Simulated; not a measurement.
Molecular dynamics of BSiH$_{6}$ClO (part 1 of 3)

- system: BSiH$_{6}$ClO
- method: RKS revPBE/6-31G*

It belongs to a series of runs on one base structure; here: dynamics from the highest image of the converged band. Figures and captions count atoms from 1; the log counts them from 0 in places.

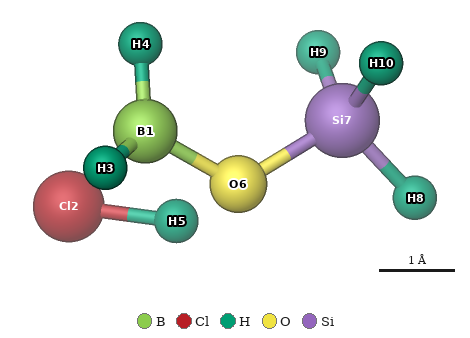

**Figure 1.** The structure as given in the input (ball-and-stick view, seen at a tilt; atoms are numbered from 1 in the order of the input). Bond lengths as drawn: B–H 1.20 to 1.21 Å, B–O 1.51 Å, Cl–H 1.51 Å, H–Si 1.49 to 1.50 Å and O–Si 1.72 Å.

## Key numbers

```tsv
quantity	value
outcome	finished
mean temperature over the second half	709 K
trajectory	200 steps, 100 fs
ensemble	nve
temperature in the input	100.0 K
time step	0.5 fs
potential energy (last step)	−23216.6696 eV
mean-field energy (last step)	−23216.6696 eV
largest force (length of the vector) (last step)	0.586 eV/Å
hardware	2 threads of Intel Xeon (Sapphire Rapids), 16 GiB of memory available, shared host
wall time	3.2 min (CPU time 6.1 min)
peak memory	0.14 GiB
```

## Remarks

So short a trajectory is not equilibrated.

## The input
```yaml
crystal:
  periodic: [false, false, false]
  atoms:
    - { symbol: B, position_ang: [-1.328876, 0.320883, -0.205216] }
    - { symbol: Cl, position_ang: [-1.774856, -1.866669, -0.348985] }
    - { symbol: H, position_ang: [-2.27238, 0.728015, 0.414838] }
    - { symbol: H, position_ang: [-1.086135, 0.660395, -1.336112] }
    - { symbol: H, position_ang: [-0.633433, -1.279558, 0.441736] }
    - { symbol: O, position_ang: [-0.141012, -0.061705, 0.649286] }
    - { symbol: Si, position_ang: [1.476758, 0.300684, 0.17724] }
    - { symbol: H, position_ang: [2.351755, -0.307248, 1.225349] }
    - { symbol: H, position_ang: [1.779881, -0.282858, -1.168754] }
    - { symbol: H, position_ang: [1.628398, 1.788062, 0.150615] }
basis:
  gaussian: { orbitals: "6-31G*" }
hamiltonian:
  xc: revpbe
md:
  timestep: 0.5
  n_steps: 200
  ensemble: nve
  temperature: 100.0
  initial_velocities: maxwell_boltzmann
  seed: 10221
```

Launched with:
```bash
dft run input.yaml --threads 2 --pin off --max-ram 3072MiB --backend cpu --events-out ev --progress --plain --runs-dir out
```

## Log
```
Engine: dft, x86_64-unknown-linux-gnu
Functional definition: revPBE
  parameter kappa = 1.245
  parameter beta = 0.06672455060314922
  exchange = pbe_x(kappa = kappa, mu = beta*pi^2/3)
  correlation = pbe_c(beta = beta)
985 factors; their error is unknown
mean field evaluation 1: about -23212.3778 eV, gradient 4.4e1 eV
mean field evaluation 2: about -23196.6649 eV, gradient 1.0e2 eV
mean field evaluation 4: about -23216.0171 eV, gradient 4.1e0 eV
mean field evaluation 8: about -23215.9981 eV, gradient 1.5e-1 eV
mean field -23215.99818222 eV, -853.1721968276 hartree, gradient 5.5e-5 eV, S^2 0.000000; 0 other end points of the search recorded, 0 dependent functions left out
the calculation of the forces begins
reference -23215.99822600 eV, -853.1721984366 hartree; 25, 25 occupied and 55, 55 virtual orbitals, 985 factors
md step     0: t =     0.00 fs  T =   100.0 K  F+E_penalty+E_count = -23215.99818222 eV  E_kin = 0.103408 eV  conserved = -23215.89477422 eV  (25 SCF iters)
these checks for a lower state are left out or cut short: starts, cluster_reference, orbital_swaps, neighbouring_geometries, increment
985 factors; their error is unknown
mean field evaluation 16: about -23216.0636 eV, gradient 4.3e-1 eV
mean field -23215.99688504 eV, -853.1721491573 hartree, gradient 1.8e-5 eV, S^2 0.000000; 0 other end points of the search recorded, 0 dependent functions left out
the calculation of the forces begins
reference -23215.99692884 eV, -853.1721507670 hartree; 25, 25 occupied and 55, 55 virtual orbitals, 985 factors
md step     1: t =     0.50 fs  T =    98.8 K  F+E_penalty+E_count = -23215.99688504 eV  E_kin = 0.102129 eV  conserved = -23215.89475556 eV  (29 SCF iters)
[... from here on the SCF iterations and repeated set-up lines of each step are left out, up to the last step ...]
md step     2: t =     1.00 fs  T =    95.3 K  F+E_penalty+E_count = -23215.99324309 eV  E_kin = 0.098526 eV  conserved = -23215.89471664 eV  (29 SCF iters)
md step     3: t =     1.50 fs  T =    90.1 K  F+E_penalty+E_count = -23215.98785118 eV  E_kin = 0.093185 eV  conserved = -23215.89466644 eV  (29 SCF iters)
md step     4: t =     2.00 fs  T =    84.0 K  F+E_penalty+E_count = -23215.98148959 eV  E_kin = 0.086875 eV  conserved = -23215.89461456 eV  (29 SCF iters)
md step     5: t =     2.50 fs  T =    77.8 K  F+E_penalty+E_count = -23215.97497230 eV  E_kin = 0.080403 eV  conserved = -23215.89456924 eV  (29 SCF iters)
md step     6: t =     3.00 fs  T =    72.0 K  F+E_penalty+E_count = -23215.96901353 eV  E_kin = 0.074476 eV  conserved = -23215.89453718 eV  (29 SCF iters)
md step     7: t =     3.50 fs  T =    67.3 K  F+E_penalty+E_count = -23215.96412614 eV  E_kin = 0.069605 eV  conserved = -23215.89452103 eV  (29 SCF iters)
md step     8: t =     4.00 fs  T =    63.9 K  F+E_penalty+E_count = -23215.96056715 eV  E_kin = 0.066046 eV  conserved = -23215.89452128 eV  (29 SCF iters)
md step     9: t =     4.50 fs  T =    61.7 K  F+E_penalty+E_count = -23215.95832747 eV  E_kin = 0.063790 eV  conserved = -23215.89453719 eV  (29 SCF iters)
md step    10: t =     5.00 fs  T =    60.5 K  F+E_penalty+E_count = -23215.95716159 eV  E_kin = 0.062598 eV  conserved = -23215.89456351 eV  (29 SCF iters)
md step    11: t =     5.50 fs  T =    60.0 K  F+E_penalty+E_count = -23215.95666381 eV  E_kin = 0.062071 eV  conserved = -23215.89459323 eV  (29 SCF iters)
md step    12: t =     6.00 fs  T =    59.7 K  F+E_penalty+E_count = -23215.95637574 eV  E_kin = 0.061757 eV  conserved = -23215.89461882 eV  (29 SCF iters)
md step    13: t =     6.50 fs  T =    59.3 K  F+E_penalty+E_count = -23215.95591179 eV  E_kin = 0.061280 eV  conserved = -23215.89463224 eV  (29 SCF iters)
md step    14: t =     7.00 fs  T =    58.5 K  F+E_penalty+E_count = -23215.95508528 eV  E_kin = 0.060458 eV  conserved = -23215.89462771 eV  (29 SCF iters)
md step    15: t =     7.50 fs  T =    57.4 K  F+E_penalty+E_count = -23215.95400053 eV  E_kin = 0.059398 eV  conserved = -23215.89460268 eV  (29 SCF iters)
md step    16: t =     8.00 fs  T =    56.6 K  F+E_penalty+E_count = -23215.95308244 eV  E_kin = 0.058521 eV  conserved = -23215.89456118 eV  (29 SCF iters)
md step    17: t =     8.50 fs  T =    56.6 K  F+E_penalty+E_count = -23215.95301241 eV  E_kin = 0.058499 eV  conserved = -23215.89451311 eV  (26 SCF iters)
md step    18: t =     9.00 fs  T =    58.1 K  F+E_penalty+E_count = -23215.95457212 eV  E_kin = 0.060100 eV  conserved = -23215.89447239 eV  (29 SCF iters)
md step    19: t =     9.50 fs  T =    61.9 K  F+E_penalty+E_count = -23215.95842700 eV  E_kin = 0.063974 eV  conserved = -23215.89445279 eV  (29 SCF iters)
md step    20: t =    10.00 fs  T =    68.1 K  F+E_penalty+E_count = -23215.96491477 eV  E_kin = 0.070452 eV  conserved = -23215.89446279 eV  (28 SCF iters)
md step    21: t =    10.50 fs  T =    76.8 K  F+E_penalty+E_count = -23215.97391582 eV  E_kin = 0.079414 eV  conserved = -23215.89450207 eV  (28 SCF iters)
md step    22: t =    11.00 fs  T =    87.3 K  F+E_penalty+E_count = -23215.98485876 eV  E_kin = 0.090297 eV  conserved = -23215.89456127 eV  (28 SCF iters)
md step    23: t =    11.50 fs  T =    98.9 K  F+E_penalty+E_count = -23215.99686460 eV  E_kin = 0.102240 eV  conserved = -23215.89462506 eV  (28 SCF iters)
md step    24: t =    12.00 fs  T =   110.5 K  F+E_penalty+E_count = -23216.00898143 eV  E_kin = 0.114304 eV  conserved = -23215.89467736 eV  (29 SCF iters)
md step    25: t =    12.50 fs  T =   121.6 K  F+E_penalty+E_count = -23216.02043121 eV  E_kin = 0.125725 eV  conserved = -23215.89470645 eV  (29 SCF iters)
md step    26: t =    13.00 fs  T =   131.6 K  F+E_penalty+E_count = -23216.03079381 eV  E_kin = 0.136086 eV  conserved = -23215.89470785 eV  (29 SCF iters)
md step    27: t =    13.50 fs  T =   140.6 K  F+E_penalty+E_count = -23216.04008073 eV  E_kin = 0.145397 eV  conserved = -23215.89468344 eV  (28 SCF iters)
md step    28: t =    14.00 fs  T =   149.0 K  F+E_penalty+E_count = -23216.04869541 eV  E_kin = 0.154052 eV  conserved = -23215.89464308 eV  (28 SCF iters)
md step    29: t =    14.50 fs  T =   157.3 K  F+E_penalty+E_count = -23216.05729025 eV  E_kin = 0.162691 eV  conserved = -23215.89459875 eV  (28 SCF iters)
md step    30: t =    15.00 fs  T =   166.3 K  F+E_penalty+E_count = -23216.06657263 eV  E_kin = 0.172009 eV  conserved = -23215.89456361 eV  (27 SCF iters)
md step    31: t =    15.50 fs  T =   176.5 K  F+E_penalty+E_count = -23216.07710114 eV  E_kin = 0.182553 eV  conserved = -23215.89454822 eV  (27 SCF iters)
md step    32: t =    16.00 fs  T =   188.2 K  F+E_penalty+E_count = -23216.08912421 eV  E_kin = 0.194566 eV  conserved = -23215.89455814 eV  (27 SCF iters)
md step    33: t =    16.50 fs  T =   201.1 K  F+E_penalty+E_count = -23216.10249695 eV  E_kin = 0.207905 eV  conserved = -23215.89459220 eV  (27 SCF iters)
md step    34: t =    17.00 fs  T =   214.7 K  F+E_penalty+E_count = -23216.11669527 eV  E_kin = 0.222051 eV  conserved = -23215.89464411 eV  (27 SCF iters)
md step    35: t =    17.50 fs  T =   228.4 K  F+E_penalty+E_count = -23216.13091588 eV  E_kin = 0.236212 eV  conserved = -23215.89470382 eV  (28 SCF iters)
md step    36: t =    18.00 fs  T =   241.3 K  F+E_penalty+E_count = -23216.14423624 eV  E_kin = 0.249476 eV  conserved = -23215.89475978 eV  (26 SCF iters)
md step    37: t =    18.50 fs  T =   252.4 K  F+E_penalty+E_count = -23216.15579683 eV  E_kin = 0.260995 eV  conserved = -23215.89480137 eV  (27 SCF iters)
md step    38: t =    19.00 fs  T =   261.2 K  F+E_penalty+E_count = -23216.16497011 eV  E_kin = 0.270150 eV  conserved = -23215.89482040 eV  (27 SCF iters)
md step    39: t =    19.50 fs  T =   267.6 K  F+E_penalty+E_count = -23216.17149079 eV  E_kin = 0.276678 eV  conserved = -23215.89481246 eV  (27 SCF iters)
md step    40: t =    20.00 fs  T =   271.5 K  F+E_penalty+E_count = -23216.17552750 eV  E_kin = 0.280751 eV  conserved = -23215.89477696 eV  (27 SCF iters)
md step    41: t =    20.50 fs  T =   273.6 K  F+E_penalty+E_count = -23216.17768515 eV  E_kin = 0.282966 eV  conserved = -23215.89471878 eV  (27 SCF iters)
md step    42: t =    21.00 fs  T =   274.9 K  F+E_penalty+E_count = -23216.17892338 eV  E_kin = 0.284275 eV  conserved = -23215.89464832 eV  (27 SCF iters)
md step    43: t =    21.50 fs  T =   276.4 K  F+E_penalty+E_count = -23216.18038974 eV  E_kin = 0.285810 eV  conserved = -23215.89458016 eV  (27 SCF iters)
md step    44: t =    22.00 fs  T =   279.1 K  F+E_penalty+E_count = -23216.18318574 eV  E_kin = 0.288655 eV  conserved = -23215.89453117 eV  (27 SCF iters)
md step    45: t =    22.50 fs  T =   283.9 K  F+E_penalty+E_count = -23216.18810714 eV  E_kin = 0.293593 eV  conserved = -23215.89451392 eV  (27 SCF iters)
md step    46: t =    23.00 fs  T =   291.0 K  F+E_penalty+E_count = -23216.19543758 eV  E_kin = 0.300903 eV  conserved = -23215.89453488 eV  (28 SCF iters)
md step    47: t =    23.50 fs  T =   300.0 K  F+E_penalty+E_count = -23216.20485998 eV  E_kin = 0.310271 eV  conserved = -23215.89458856 eV  (27 SCF iters)
md step    48: t =    24.00 fs  T =   310.3 K  F+E_penalty+E_count = -23216.21554251 eV  E_kin = 0.320884 eV  conserved = -23215.89465895 eV  (27 SCF iters)
md step    49: t =    24.50 fs  T =   320.7 K  F+E_penalty+E_count = -23216.22638677 eV  E_kin = 0.331663 eV  conserved = -23215.89472358 eV  (27 SCF iters)
md step    50: t =    25.00 fs  T =   330.4 K  F+E_penalty+E_count = -23216.23637205 eV  E_kin = 0.341611 eV  conserved = -23215.89476115 eV  (27 SCF iters)
md step    51: t =    25.50 fs  T =   338.6 K  F+E_penalty+E_count = -23216.24488502 eV  E_kin = 0.350126 eV  conserved = -23215.89475855 eV  (27 SCF iters)
md step    52: t =    26.00 fs  T =   345.4 K  F+E_penalty+E_count = -23216.25192273 eV  E_kin = 0.357207 eV  conserved = -23215.89471576 eV  (27 SCF iters)
md step    53: t =    26.50 fs  T =   351.5 K  F+E_penalty+E_count = -23216.25809262 eV  E_kin = 0.363445 eV  conserved = -23215.89464749 eV  (27 SCF iters)
md step    54: t =    27.00 fs  T =   357.6 K  F+E_penalty+E_count = -23216.26439686 eV  E_kin = 0.369819 eV  conserved = -23215.89457738 eV  (27 SCF iters)
md step    55: t =    27.50 fs  T =   364.9 K  F+E_penalty+E_count = -23216.27187643 eV  E_kin = 0.377346 eV  conserved = -23215.89453002 eV  (27 SCF iters)
md step    56: t =    28.00 fs  T =   374.0 K  F+E_penalty+E_count = -23216.28124378 eV  E_kin = 0.386723 eV  conserved = -23215.89452076 eV  (26 SCF iters)
md step    57: t =    28.50 fs  T =   385.0 K  F+E_penalty+E_count = -23216.29264748 eV  E_kin = 0.398097 eV  conserved = -23215.89455094 eV  (28 SCF iters)
md step    58: t =    29.00 fs  T =   397.5 K  F+E_penalty+E_count = -23216.30564942 eV  E_kin = 0.411040 eV  conserved = -23215.89460902 eV  (28 SCF iters)
md step    59: t =    29.50 fs  T =   410.7 K  F+E_penalty+E_count = -23216.31939977 eV  E_kin = 0.424724 eV  conserved = -23215.89467609 eV  (27 SCF iters)
md step    60: t =    30.00 fs  T =   423.7 K  F+E_penalty+E_count = -23216.33291707 eV  E_kin = 0.438183 eV  conserved = -23215.89473456 eV  (28 SCF iters)
md step    61: t =    30.50 fs  T =   435.7 K  F+E_penalty+E_count = -23216.34535241 eV  E_kin = 0.450579 eV  conserved = -23215.89477369 eV  (28 SCF iters)
md step    62: t =    31.00 fs  T =   446.2 K  F+E_penalty+E_count = -23216.35615512 eV  E_kin = 0.461364 eV  conserved = -23215.89479070 eV  (27 SCF iters)
md step    63: t =    31.50 fs  T =   454.8 K  F+E_penalty+E_count = -23216.36511944 eV  E_kin = 0.470331 eV  conserved = -23215.89478870 eV  (27 SCF iters)
md step    64: t =    32.00 fs  T =   461.8 K  F+E_penalty+E_count = -23216.37233993 eV  E_kin = 0.477567 eV  conserved = -23215.89477287 eV  (27 SCF iters)
md step    65: t =    32.50 fs  T =   467.4 K  F+E_penalty+E_count = -23216.37812510 eV  E_kin = 0.483376 eV  conserved = -23215.89474900 eV  (27 SCF iters)
md step    66: t =    33.00 fs  T =   472.1 K  F+E_penalty+E_count = -23216.38290378 eV  E_kin = 0.488182 eV  conserved = -23215.89472153 eV  (28 SCF iters)
md step    67: t =    33.50 fs  T =   476.2 K  F+E_penalty+E_count = -23216.38714408 eV  E_kin = 0.492449 eV  conserved = -23215.89469518 eV  (28 SCF iters)
md step    68: t =    34.00 fs  T =   480.2 K  F+E_penalty+E_count = -23216.39127708 eV  E_kin = 0.496603 eV  conserved = -23215.89467433 eV  (28 SCF iters)
md step    69: t =    34.50 fs  T =   484.4 K  F+E_penalty+E_count = -23216.39562125 eV  E_kin = 0.500957 eV  conserved = -23215.89466390 eV  (27 SCF iters)
md step    70: t =    35.00 fs  T =   489.0 K  F+E_penalty+E_count = -23216.40030584 eV  E_kin = 0.505638 eV  conserved = -23215.89466787 eV  (28 SCF iters)
md step    71: t =    35.50 fs  T =   493.7 K  F+E_penalty+E_count = -23216.40521434 eV  E_kin = 0.510528 eV  conserved = -23215.89468678 eV  (27 SCF iters)
md step    72: t =    36.00 fs  T =   498.3 K  F+E_penalty+E_count = -23216.40998381 eV  E_kin = 0.515268 eV  conserved = -23215.89471561 eV  (27 SCF iters)
md step    73: t =    36.50 fs  T =   502.2 K  F+E_penalty+E_count = -23216.41409134 eV  E_kin = 0.519348 eV  conserved = -23215.89474353 eV  (27 SCF iters)
md step    74: t =    37.00 fs  T =   505.1 K  F+E_penalty+E_count = -23216.41702766 eV  E_kin = 0.522271 eV  conserved = -23215.89475684 eV  (27 SCF iters)
md step    75: t =    37.50 fs  T =   506.5 K  F+E_penalty+E_count = -23216.41850881 eV  E_kin = 0.523764 eV  conserved = -23215.89474519 eV  (25 SCF iters)
md step    76: t =    38.00 fs  T =   506.7 K  F+E_penalty+E_count = -23216.41863475 eV  E_kin = 0.523927 eV  conserved = -23215.89470756 eV  (28 SCF iters)
md step    77: t =    38.50 fs  T =   506.0 K  F+E_penalty+E_count = -23216.41790732 eV  E_kin = 0.523253 eV  conserved = -23215.89465446 eV  (27 SCF iters)
md step    78: t =    39.00 fs  T =   505.3 K  F+E_penalty+E_count = -23216.41707681 eV  E_kin = 0.522473 eV  conserved = -23215.89460376 eV  (27 SCF iters)
md step    79: t =    39.50 fs  T =   505.1 K  F+E_penalty+E_count = -23216.41687570 eV  E_kin = 0.522303 eV  conserved = -23215.89457264 eV  (28 SCF iters)
md step    80: t =    40.00 fs  T =   505.9 K  F+E_penalty+E_count = -23216.41776175 eV  E_kin = 0.523192 eV  conserved = -23215.89456930 eV  (27 SCF iters)
md step    81: t =    40.50 fs  T =   507.9 K  F+E_penalty+E_count = -23216.41979307 eV  E_kin = 0.525204 eV  conserved = -23215.89458926 eV  (27 SCF iters)
md step    82: t =    41.00 fs  T =   510.7 K  F+E_penalty+E_count = -23216.42268800 eV  E_kin = 0.528069 eV  conserved = -23215.89461942 eV  (27 SCF iters)
md step    83: t =    41.50 fs  T =   513.9 K  F+E_penalty+E_count = -23216.42602154 eV  E_kin = 0.531377 eV  conserved = -23215.89464439 eV  (27 SCF iters)
md step    84: t =    42.00 fs  T =   517.2 K  F+E_penalty+E_count = -23216.42945480 eV  E_kin = 0.534801 eV  conserved = -23215.89465339 eV  (27 SCF iters)
md step    85: t =    42.50 fs  T =   520.5 K  F+E_penalty+E_count = -23216.43289318 eV  E_kin = 0.538249 eV  conserved = -23215.89464428 eV  (27 SCF iters)
md step    86: t =    43.00 fs  T =   524.0 K  F+E_penalty+E_count = -23216.43651930 eV  E_kin = 0.541897 eV  conserved = -23215.89462234 eV  (27 SCF iters)
md step    87: t =    43.50 fs  T =   528.1 K  F+E_penalty+E_count = -23216.44071133 eV  E_kin = 0.546114 eV  conserved = -23215.89459718 eV  (27 SCF iters)
md step    88: t =    44.00 fs  T =   533.1 K  F+E_penalty+E_count = -23216.44589383 eV  E_kin = 0.551315 eV  conserved = -23215.89457884 eV  (27 SCF iters)
md step    89: t =    44.50 fs  T =   539.4 K  F+E_penalty+E_count = -23216.45238004 eV  E_kin = 0.557805 eV  conserved = -23215.89457483 eV  (27 SCF iters)
md step    90: t =    45.00 fs  T =   547.0 K  F+E_penalty+E_count = -23216.46025245 eV  E_kin = 0.565664 eV  conserved = -23215.89458858 eV  (27 SCF iters)
md step    91: t =    45.50 fs  T =   555.7 K  F+E_penalty+E_count = -23216.46930789 eV  E_kin = 0.574689 eV  conserved = -23215.89461853 eV  (28 SCF iters)
md step    92: t =    46.00 fs  T =   565.2 K  F+E_penalty+E_count = -23216.47907620 eV  E_kin = 0.584416 eV  conserved = -23215.89465988 eV  (28 SCF iters)
md step    93: t =    46.50 fs  T =   574.6 K  F+E_penalty+E_count = -23216.48890053 eV  E_kin = 0.594196 eV  conserved = -23215.89470456 eV  (27 SCF iters)
md step    94: t =    47.00 fs  T =   583.4 K  F+E_penalty+E_count = -23216.49806420 eV  E_kin = 0.603321 eV  conserved = -23215.89474293 eV  (26 SCF iters)
md step    95: t =    47.50 fs  T =   591.0 K  F+E_penalty+E_count = -23216.50593917 eV  E_kin = 0.611172 eV  conserved = -23215.89476713 eV  (28 SCF iters)
md step    96: t =    48.00 fs  T =   597.0 K  F+E_penalty+E_count = -23216.51212316 eV  E_kin = 0.617353 eV  conserved = -23215.89477034 eV  (28 SCF iters)
md step    97: t =    48.50 fs  T =   601.3 K  F+E_penalty+E_count = -23216.51654441 eV  E_kin = 0.621794 eV  conserved = -23215.89475013 eV  (28 SCF iters)
md step    98: t =    49.00 fs  T =   604.2 K  F+E_penalty+E_count = -23216.51949927 eV  E_kin = 0.624790 eV  conserved = -23215.89470937 eV  (27 SCF iters)
md step    99: t =    49.50 fs  T =   606.3 K  F+E_penalty+E_count = -23216.52160217 eV  E_kin = 0.626945 eV  conserved = -23215.89465756 eV  (28 SCF iters)
md step   100: t =    50.00 fs  T =   608.3 K  F+E_penalty+E_count = -23216.52363646 eV  E_kin = 0.629027 eV  conserved = -23215.89460981 eV  (28 SCF iters)
md step   101: t =    50.50 fs  T =   610.9 K  F+E_penalty+E_count = -23216.52632592 eV  E_kin = 0.631744 eV  conserved = -23215.89458157 eV  (28 SCF iters)
md step   102: t =    51.00 fs  T =   614.6 K  F+E_penalty+E_count = -23216.53009323 eV  E_kin = 0.635509 eV  conserved = -23215.89458388 eV  (28 SCF iters)
md step   103: t =    51.50 fs  T =   619.2 K  F+E_penalty+E_count = -23216.53489299 eV  E_kin = 0.640275 eV  conserved = -23215.89461757 eV  (28 SCF iters)
md step   104: t =    52.00 fs  T =   624.3 K  F+E_penalty+E_count = -23216.54020130 eV  E_kin = 0.645529 eV  conserved = -23215.89467182 eV  (27 SCF iters)
```
